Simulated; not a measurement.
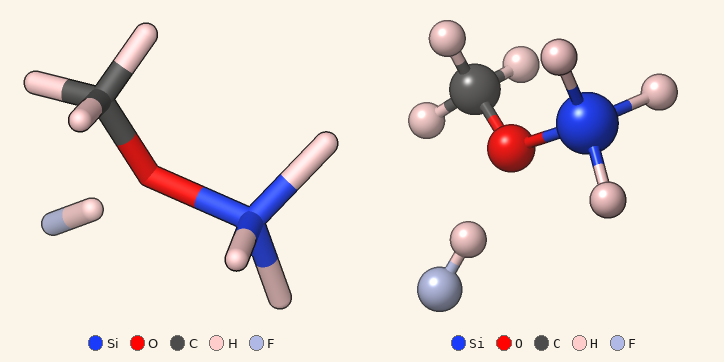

The same structure drawn twice, from different directions.

Computed geometry: PBE0-D4/def2-TZVP optimisation.

What does the picture show?

It has 11 atoms: 1 carbon, 7 hydrogen, 1 fluorine, 1 oxygen and 1 silicon (CH₇FOSi). Judged by distances it falls into 2 fragments: CH6OSi, HF. This geometry has Cs symmetry. Coordination: 1 Si tetrahedral; 1 O bent; 1 C tetrahedral.

Timing: the PBE0-D4/def2-TZVP run behind this (11 atoms in its input) took 41 s (wall time) on 4 threads (processor not recorded). The program was a development build.
